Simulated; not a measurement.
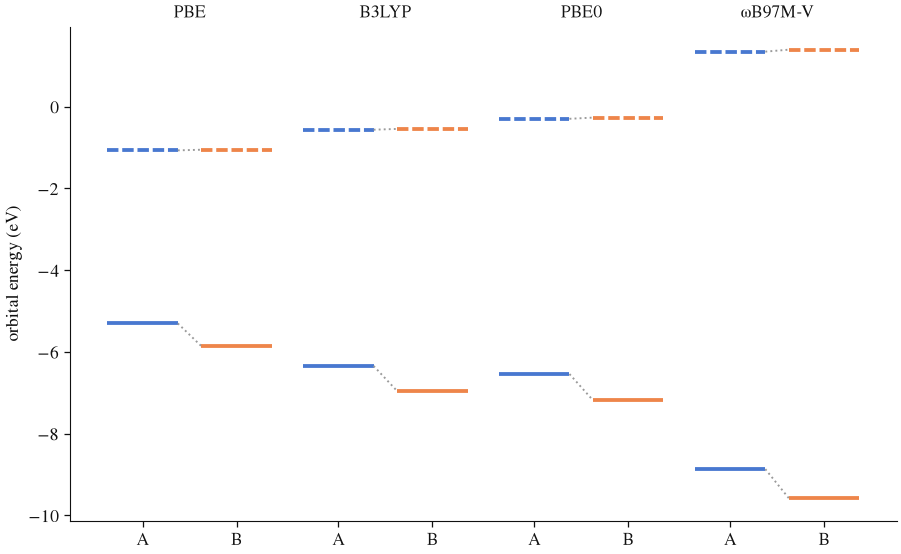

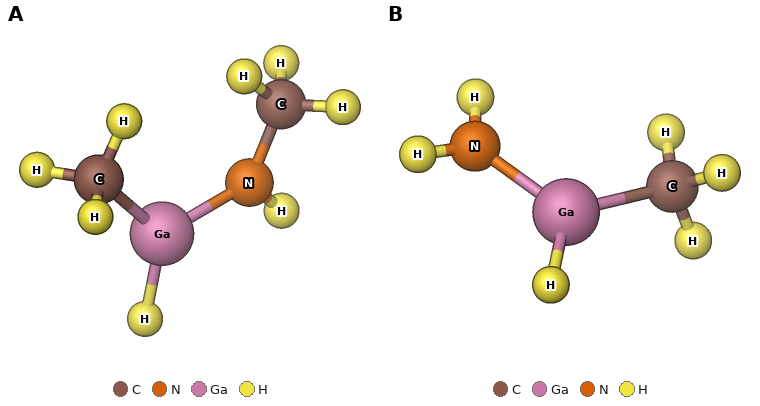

One change: A, C₂H₈GaN (SMILES C[NH][GaH][CH3]), becomes B, CH₆GaN (SMILES [CH3][GaH][NH2]). CH₃ on N is replaced by H. HOMO (solid) and LUMO (dashed) computed in def2-TZVPP at PBE0-D4/def2-TZVP geometries, both minima by their frequencies, gas phase. Empty levels above zero depend strongly on the basis.

> What does the change do to HOMO and LUMO?

PBE: the HOMO falls by 0.56 eV, the LUMO rises by 0.02 eV, and the separation goes from 4.23 to 4.80 eV. B3LYP: the HOMO falls by 0.61 eV, the LUMO rises by 0.02 eV, and the separation goes from 5.78 to 6.41 eV. PBE0: the HOMO falls by 0.64 eV, the LUMO rises by 0.03 eV, and the separation goes from 6.24 to 6.92 eV. ωB97M-V: the HOMO falls by 0.71 eV, the LUMO rises by 0.05 eV, and the separation goes from 10.21 to 10.97 eV.

> Do the functionals agree on the effect?

They agree on the direction for both levels; the HOMO shift lies between −0.71 and −0.56 eV and the LUMO shift between 0.02 and 0.05 eV, while the separations themselves differ by up to 6.2 eV between functionals.

Caveats: one conformer of each flexible molecule.
